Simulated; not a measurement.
# Decaying states in the gap of LuAsO3, part 3 of 4

A new crystal, LuAsO3: structure, gap and complex bands. It is built by putting As for Bi in the LuBiO3 structure of space group R3c, with the volume rescaled by atomic radii. The parent structure comes from the Materials Project.

r2SCAN DFT, plane waves, PAW files (the session's first sound run).

So far, gap on the k-mesh (eV): step 3 (band edges) 4.62.

The structure was built from a prototype and need not be the compound's stable phase.

### 7. Band edges at another level, cutoff 420 eV

This step: PBEsol DFT, plane waves, PAW files.

The edges again with PBEsol, at the same atoms. Against that run the cutoff is 420 eV against 500.

input.yaml reads:

```yaml
crystal:
  lattice:
    - [2.9866079534, 1.7243189059, 5.3251889804]
    - [-2.9866079534, 1.7243189059, 5.3251889804]
    - [0.0, -3.4486378117, 5.3251889804]
  atoms:
    - { symbol: Lu, position: [0.7803516127, 0.7803516127, 0.7803516127] }
    - { symbol: Lu, position: [0.2803516127, 0.2803516127, 0.2803516127] }
    - { symbol: As, position: [0.9582784715, 0.9582784715, 0.9582784715] }
    - { symbol: As, position: [0.4582784715, 0.4582784715, 0.4582784715] }
    - { symbol: O, position: [1.0374626269, 0.0375650806, 0.6079322084] }
    - { symbol: O, position: [0.5374626269, 0.1079322084, 0.5375650806] }
    - { symbol: O, position: [0.5375650806, 0.5374626269, 0.1079322084] }
    - { symbol: O, position: [0.6079322084, 1.0374626269, 0.0375650806] }
    - { symbol: O, position: [0.0375650806, 0.6079322084, 1.0374626269] }
    - { symbol: O, position: [0.1079322084, 0.5375650806, 0.5374626269] }
kpoints:
  mp_grid: { grid: [6, 6, 6] }
  band_path: { path: [VBM, CBM], npoints: 30 }
scf:
  occupations: { method: fixed }
hamiltonian:
  xc: pbesol
output:
  eigenvalues: true
```

Launch:

```
$ dft run input.yaml --threads 2 --pin off --max-ram 4096MiB --backend cpu --events-out ev --progress --plain --runs-dir out
```

Numbers of over 12 decimals in the logs are rounded to 6 here.

The log of the run:

```text
[...]
Crystal: 10 atoms, lattice volume = 164.544 Å³
Basis set: ecut = 420 eV, 3233 PW (Γ)
Bands: 70, of which v1, the nominal top of the filled ones, is band 58 counted from 1 (57 counted from 0)
Symmetry: 6 space group operations
[...]
k-points: 32 of 216 (time reversal used)
[...]
SCF iter   1: F=—  HF=-42222.864953 eV  |F-HF|=—  |Δ(HF+E_count)|=         —  Δρ=1.24e-2  dr2=2.00e-1  ethr=1.77e-3  ⟨swp⟩=5.3  Hψ=8304  notcnv=0  defer=282
[...]
SCF iter   9: F=-42222.812500 eV  HF=-42222.812500 eV  |F-HF|=1.62e-8  |Δ(HF+E_count)|=   5.02e-7  Δρ=6.71e-6  dr2=6.14e-8  ethr=8.62e-11  ⟨swp⟩=12.9  Hψ=12550  notcnv=0
SCF 1 converged in 9 iterations: F = -42222.812500 eV  dr2 = 6.14e-8
[...]
SCF converged after 9 iterations
Free energy (F): -42222.812500 eV
[...]
Internal energy: -42222.812500 eV  (E = F + TS)
E sigma→0 (E₀):  -42222.812500 eV
Fermi energy:    6.628026 eV
[...]
--- Band table (eV; the first three rows and the last of 32) ---
  k-point 0: bands = [... 54 lower, 6.0047, 6.0226, 6.2732, 6.6280, 11.6242, 11.6242, 12.6044, 13.1122, ... 8 higher]
  k-point 1: bands = [... 54 lower, 6.1613, 6.1835, 6.2928, 6.5384, 11.4610, 11.7486, 12.5617, 12.8445, ... 8 higher]
  k-point 2: bands = [... 54 lower, 6.0347, 6.3237, 6.4290, 6.5272, 11.3285, 11.9634, 12.0546, 12.7468, ... 8 higher]
  k-point 31: bands = [... 54 lower, 6.3162, 6.3162, 6.4404, 6.4404, 11.7958, 11.7958, 12.0719, 12.0719, ... 8 higher]
```

Elapsed: 1.9 min, on 2 threads of Arm Neoverse V1, shared host; peak memory 0.59 GiB.

Numbers from this step:

```
free energy        : -42222.8125 eV
Fermi energy       : 6.628 eV
gap on the k-mesh  : 4.187 eV
gap on path        : 4.187 eV, by band count; negative where bands overlap
direct gap on path : 4.353 eV
```

Electronic bands along the path, in eV, zero at the Fermi level (highest filled level under fixed occupations); v1 is the highest filled band, c1 the lowest empty one:

| point | v4 | v3 | v2 | v1 | c1 | c2 | c3 | c4 |
| --- | --- | --- | --- | --- | --- | --- | --- | --- |
| VBM | -0.71 | -0.67 | -0.05 | 0.00 | 4.74 | 4.81 | 5.78 | 5.79 |
| CBM | -0.55 | -0.53 | -0.25 | -0.17 | 4.19 | 5.35 | 5.66 | 5.83 |

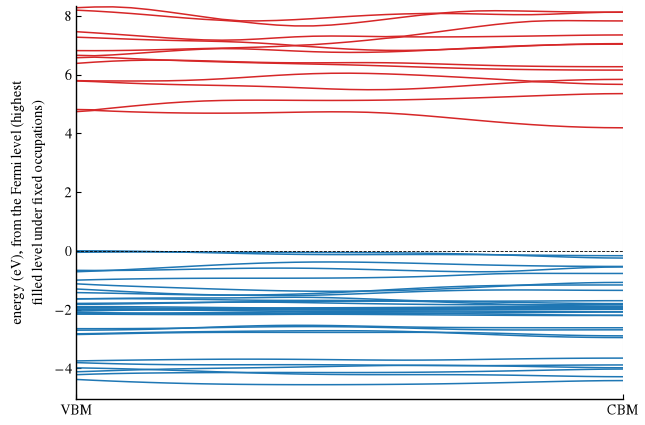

Electronic bands along the path; lines of filled and empty bands in two colours.

The searched edges give 4.19 eV, as on the mesh.

For the gap on the k-mesh, step 3 gave 4.62 eV; this run, with PBEsol and cutoff 420 eV, gives 4.19 eV.

### 8. Complex bands at another level, cutoff 420 eV

This step: PBEsol DFT, plane waves, PAW files; complex bands by layer matching along the plane's normal.

The complex bands at that level, over its own gap, at (0, 0) and (-0.5, 0).

input.yaml reads:

```yaml
crystal:
  lattice:
    - [6.344347124, 0.0, 0.0]
    - [2.81189755, 5.269965886, 0.0]
    - [2.81189755, 1.884810361, 4.921385002]
  atoms:
    - { symbol: Lu, position: [0.3410548381, 0.2196483873, 0.2196483873] }
    - { symbol: Lu, position: [0.8410548381, 0.7196483873, 0.7196483873] }
    - { symbol: As, position: [0.8748354145, 0.0417215285, 0.0417215285] }
    - { symbol: As, position: [0.3748354145, 0.5417215285, 0.5417215285] }
    - { symbol: O, position: [0.6829599159, 0.9624349194, 0.3920677916] }
    - { symbol: O, position: [0.1829599159, 0.8920677916, 0.4624349194] }
    - { symbol: O, position: [0.1829599159, 0.4625373731, 0.8920677916] }
    - { symbol: O, position: [0.6829599159, 0.9625373731, 0.9624349194] }
    - { symbol: O, position: [0.6829599159, 0.3920677916, 0.9625373731] }
    - { symbol: O, position: [0.1829599159, 0.4624349194, 0.4625373731] }
kpoints:
  mp_grid: { grid: [6, 6, 6] }
scf:
  occupations: { method: fixed }
hamiltonian:
  xc: pbesol
output:
  eigenvalues: true
  transmission:
    leads: [[0, 0]]
    kpoints: [[0.0, 0.0], [-0.5, 0.0]]
    e_range: [-1.0, 5.19]
    de: 0.12
```

The log of the run:

```text
[...]
Crystal: 10 atoms, lattice volume = 164.544 Å³
Basis set: ecut = 420 eV, 3233 PW (Γ)
Bands: 70, of which v1, the nominal top of the filled ones, is band 58 counted from 1 (57 counted from 0)
Symmetry: 6 space group operations
[...]
k-points: 32 of 216 (time reversal used)
[...]
SCF iter   1: F=—  HF=-42222.864860 eV  |F-HF|=—  |Δ(HF+E_count)|=         —  Δρ=1.24e-2  dr2=2.00e-1  ethr=1.77e-3  ⟨swp⟩=5.3  Hψ=8255  notcnv=0  defer=284
[...]
SCF iter   9: F=-42222.812496 eV  HF=-42222.812496 eV  |F-HF|=1.53e-8  |Δ(HF+E_count)|=   4.84e-7  Δρ=6.77e-6  dr2=6.18e-8  ethr=8.62e-11  ⟨swp⟩=12.9  Hψ=12404  notcnv=0
SCF 1 converged in 9 iterations: F = -42222.812496 eV  dr2 = 6.18e-8
[...]
transmission: 9 of 18 steps passed
transmission: 18 of 18 steps passed
SCF converged after 9 iterations
Free energy (F): -42222.812496 eV
[...]
Internal energy: -42222.812496 eV  (E = F + TS)
E sigma→0 (E₀):  -42222.812496 eV
Fermi energy:    6.628021 eV
[...]
--- Band table (eV; the first three rows and the last of 32) ---
  k-point 0: bands = [... 54 lower, 6.0046, 6.0226, 6.2732, 6.6280, 11.6242, 11.6242, 12.6043, 13.1122, ... 8 higher]
  k-point 1: bands = [... 54 lower, 6.1613, 6.1835, 6.2928, 6.5384, 11.4610, 11.7486, 12.5616, 12.8445, ... 8 higher]
  k-point 2: bands = [... 54 lower, 6.0347, 6.3237, 6.4289, 6.5272, 11.3284, 11.9634, 12.0546, 12.7468, ... 8 higher]
  k-point 31: bands = [... 54 lower, 6.3162, 6.3162, 6.4404, 6.4404, 11.7955, 11.7955, 12.0719, 12.0719, ... 8 higher]
--- Transmission ---
  basis      : 291 plane waves across, 9 finite elements along
  points     : 2, as listed
[...]
crystal 0  : Lu2O6As2, at the sites [0, 0], period 4.9214 Å: whole cells are its period
[...]
channels       : 0.000000e0 a spin
[...]
slowest decay  : 0.5689 /Å at (0.0000, 0.0000)
```

It took 2.2 min on 2 threads; peak memory 1.1 GiB.

This step gave:

```
gap on the k-mesh                                         : 4.186 eV
level to which the leads are filled                       : 2.093 eV from the Fermi level
decay constant at the filling level, zone centre          : 0.5689 Å⁻¹
decay constant at the filling level, slowest listed point : 0.5689 Å⁻¹
```

K parallel (0, 0); values up to 1.5 1/Å, a degenerate pair printed once or twice; energies at which all values exceed this have no row. Table of Im kz of the slowest decaying states by energy, zero at the highest filled level on the SCF mesh:

| energy (eV) | decay 1 (Å⁻¹) | decay 2 (Å⁻¹) | decay 3 (Å⁻¹) | decay 4 (Å⁻¹) |
| --- | --- | --- | --- | --- |
| -1.00 | 0.278 | 0.306 | 0.397 | 0.413 |
| -0.04 | 0.415 | 0.553 | 0.725 | 0.738 |
| 1.04 | 0.511 | 0.568 | 0.612 | 0.661 |
| 2.00 | 0.567 | 0.678 | 0.681 | 0.698 |
| 2.96 | 0.564 | 0.651 | 0.653 | 0.720 |
| 4.04 | 0.473 | 0.492 | 0.573 | 0.648 |
| 5.00 | 0.0283 | 0.549 | 0.595 | 0.609 |

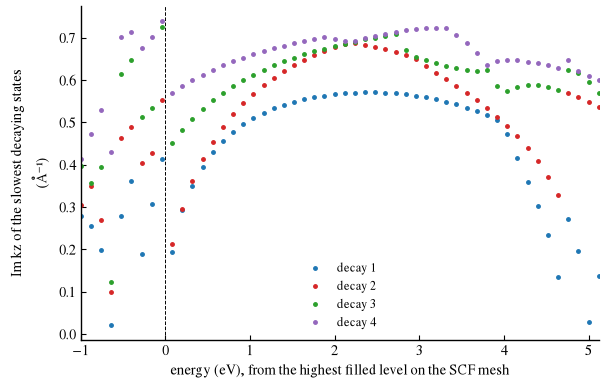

Im kz of the slowest decaying states against energy.

K parallel (-0.5, 0); values up to 1.5 1/Å, a degenerate pair printed once or twice; energies at which all values exceed this have no row. Table of Im kz of the slowest decaying states by energy, zero at the highest filled level on the SCF mesh:

| energy (eV) | decay 1 (Å⁻¹) | decay 2 (Å⁻¹) | decay 3 (Å⁻¹) | decay 4 (Å⁻¹) |
| --- | --- | --- | --- | --- |
| -1.000 | 0.238 | 0.357 | 0.366 | 0.389 |
| -0.520 | 0.277 | 0.364 | 0.509 | 0.555 |
| -0.040 | 0.236 | 0.359 | 0.497 | 0.532 |
| 0.440 | 0.423 | 0.605 | 0.624 | 0.642 |
| 1.040 | 0.521 | 0.646 | 0.691 | 0.698 |
| 1.520 | 0.563 | 0.639 | 0.724 | 0.732 |
| 2.000 | 0.587 | 0.623 | 0.657 | 0.754 |
| 2.480 | 0.587 | 0.598 | 0.598 | 0.768 |
| 2.960 | 0.506 | 0.564 | 0.598 | 0.777 |
| 3.440 | 0.403 | 0.519 | 0.587 | 0.782 |
| 4.040 | 0.185 | 0.441 | 0.554 | 0.738 |
| 4.520 | 0.350 | 0.505 | 0.669 | 0.691 |
| 5.000 | 0.184 | 0.407 | 0.584 | 0.633 |

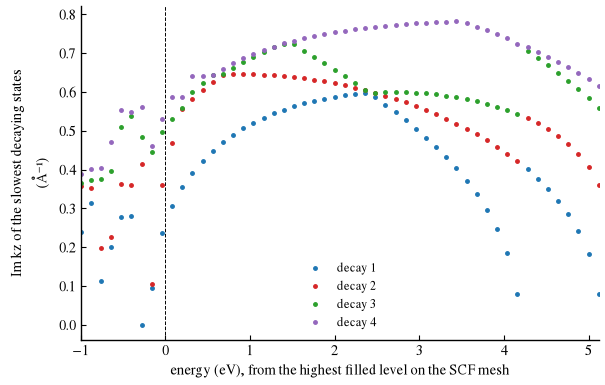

Im kz of the slowest decaying states against energy.

At the listed wavevectors the last open channel is at -0.04 eV and the next at +4.28 eV on the grid. At +2.12 eV, the grid energy nearest the filling level (the middle of the gap on the SCF mesh), the slowest state at the listed wavevectors decays with κ = 0.569 Å⁻¹, its amplitude falling by e over 1.8 Å; the first such run, plane (101), gave 0.592 Å⁻¹.

### 9. A check of the settings: output.transmission.temperature = 77.0

This step: r2SCAN DFT, plane waves, PAW files; complex bands by layer matching along the plane's normal; changed: output.transmission.temperature = 77.0.

This run repeats an earlier one, its twin (the complex run, plane (101)), with one setting changed (output.transmission.temperature; files written aside). It is meant to test how the leads' temperature enters. Where the input is shown as a difference, that is against the step before, not the twin.

Changes to input.yaml since step 8:

```diff
@@ -21,3 +21,3 @@
 hamiltonian:
-  xc: pbesol
+  xc: r2scan
 output:
@@ -27,3 +27,4 @@
     kpoints: [[0.0, 0.0], [-0.5, 0.0]]
-    e_range: [-1.0, 5.19]
-    de: 0.12
+    e_range: [-1.0, 5.62]
+    de: 0.13
+    temperature: 77.0
```

The log of the run:

```text
[...]
Crystal: 10 atoms, lattice volume = 164.544 Å³
Basis set: ecut = 500 eV, 4165 PW (Γ), exchange–correlation on 192×180×180 points (64 copies of the dense FFT grid, shifted against one another)
Bands: 70, of which v1, the nominal top of the filled ones, is band 58 counted from 1 (57 counted from 0)
Symmetry: 6 space group operations
[...]
k-points: 32 of 216 (time reversal used)
[...]
SCF iter   1: F=—  HF=-42637.962135 eV  |F-HF|=—  |Δ(HF+E_count)|=         —  Δρ=8.43e-3  dr2=8.12e-2  dr2_τ=4.63e-1  ethr=1.77e-3  ⟨swp⟩=4.8  Hψ=7927  notcnv=0  defer=293
[...]
SCF iter   9: F=-42638.113117 eV  HF=-42638.113117 eV  |F-HF|=2.41e-9  |Δ(HF+E_count)|=   3.68e-8  Δρ=4.55e-6  dr2=3.57e-8  dr2_τ=3.21e-9  ethr=8.62e-11  ⟨swp⟩=9.9  Hψ=9772  notcnv=0
SCF 1 converged in 9 iterations: F = -42638.113117 eV  dr2 = 3.57e-8
[...]
transmission: 9 of 18 steps passed
transmission: 18 of 18 steps passed
SCF converged after 9 iterations
Free energy (F): -42638.113117 eV
[...]
Internal energy: -42638.113117 eV  (E = F + TS)
E sigma→0 (E₀):  -42638.113117 eV
Fermi energy:    6.386882 eV
[...]
--- Band table (eV; the first three rows and the last of 32) ---
  k-point 0: bands = [... 54 lower, 5.7558, 5.7969, 5.9872, 6.3218, 11.8757, 11.8757, 12.8942, 13.3822, ... 8 higher]
  k-point 1: bands = [... 54 lower, 5.9009, 5.9330, 6.0611, 6.2341, 11.7032, 11.9999, 12.8226, 13.1457, ... 8 higher]
  k-point 2: bands = [... 54 lower, 5.7589, 6.0247, 6.1953, 6.2928, 11.5605, 12.2141, 12.3085, 13.0158, ... 8 higher]
  k-point 31: bands = [... 54 lower, 6.0860, 6.0860, 6.1429, 6.1429, 12.0295, 12.0295, 12.3309, 12.3309, ... 8 higher]
--- Transmission ---
  basis      : 351 plane waves across, 9 finite elements along
  points     : 2, as listed
[...]
crystal 0  : Lu2O6As2, at the sites [0, 0], period 4.9214 Å: whole cells are its period
[...]
channels       : 0.000000e0 a spin
[...]
slowest decay  : 0.5924 /Å at (0.0000, 0.0000)
```

It took 3.4 min on 2 threads; peak memory 1.6 GiB.

Numbers from this step:

```
free energy                                               : -42638.1131 eV
Fermi energy                                              : 6.387 eV
gap on the k-mesh                                         : 4.620 eV
level to which the leads are filled                       : 2.310 eV from the Fermi level
decay constant at the filling level, zone centre          : 0.5924 Å⁻¹
decay constant at the filling level, slowest listed point : 0.5924 Å⁻¹
```

K parallel (0, 0); values up to 1.5 1/Å, a degenerate pair printed once or twice; energies at which all values exceed this have no row. Im kz of the slowest decaying states against energy, zero at the highest filled level on the SCF mesh:

| energy (eV) | decay 1 (Å⁻¹) | decay 2 (Å⁻¹) | decay 3 (Å⁻¹) | decay 4 (Å⁻¹) |
| --- | --- | --- | --- | --- |
| -1.000 | 0.274 | 0.324 | 0.406 | 0.412 |
| -0.480 | 0.320 | 0.485 | 0.642 | 0.705 |
| 0.040 | 0.168 | 0.221 | 0.458 | 0.580 |
| 0.560 | 0.432 | 0.479 | 0.568 | 0.641 |
| 0.950 | 0.509 | 0.570 | 0.619 | 0.674 |
| 1.470 | 0.560 | 0.646 | 0.666 | 0.706 |
| 1.990 | 0.586 | 0.695 | 0.698 | 0.729 |
| 2.510 | 0.596 | 0.719 | 0.721 | 0.725 |
| 3.030 | 0.595 | 0.696 | 0.737 | 0.743 |
| 3.550 | 0.581 | 0.643 | 0.671 | 0.743 |
| 3.940 | 0.562 | 0.593 | 0.668 | 0.681 |
| 4.460 | 0.457 | 0.511 | 0.617 | 0.682 |
| 4.980 | 0.233 | 0.385 | 0.614 | 0.664 |
| 5.500 | 0.0454 | 0.577 | 0.589 | 0.635 |

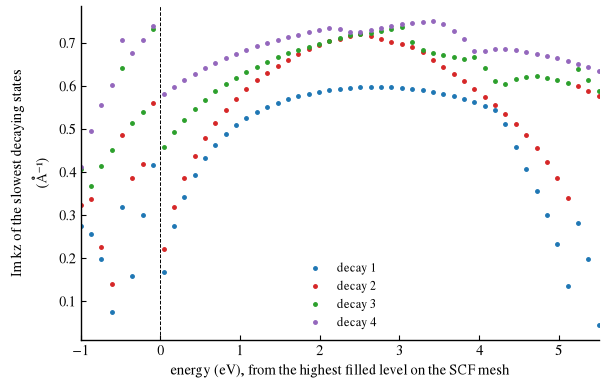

Im kz of the slowest decaying states, plotted against energy.

K parallel (-0.5, 0); values up to 1.5 1/Å, a degenerate pair printed once or twice; energies at which all values exceed this have no row. The Im kz of the slowest decaying states by energy, zero at the highest filled level on the SCF mesh:

| energy (eV) | decay 1 (Å⁻¹) | decay 2 (Å⁻¹) | decay 3 (Å⁻¹) | decay 4 (Å⁻¹) |
| --- | --- | --- | --- | --- |
| -1.00 | 0.230 | 0.315 | 0.362 | 0.404 |
| 0.04 | 0.319 | 0.428 | 0.534 | 0.608 |
| 0.95 | 0.530 | 0.664 | 0.696 | 0.700 |
| 1.99 | 0.610 | 0.647 | 0.678 | 0.766 |
| 3.03 | 0.548 | 0.593 | 0.629 | 0.791 |
| 3.94 | 0.375 | 0.512 | 0.608 | 0.797 |
| 4.98 | 0.349 | 0.526 | 0.705 | 0.723 |

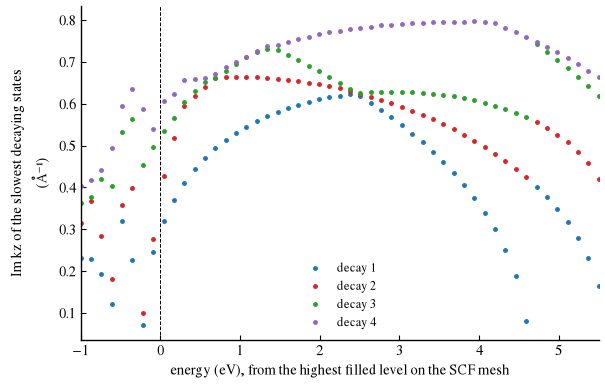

Im kz of the slowest decaying states, plotted against energy.

The temperature enters the conductance and not T(E) itself. No conductance was computed here for it to change.

(Part 3 of 4 ends here.)

[Logs are printed without paths, hosts, clocks, repeated set-up lines and the standing remarks that a program may print on its own settings, such as how far it seeks lower states.]

[Hosts, paths, dates, database ids (printed as entryN), source tags and the programs' standing remarks are cut or masked in the printed files.]

[New means built here by substitution; the compound itself may be known and measured.]
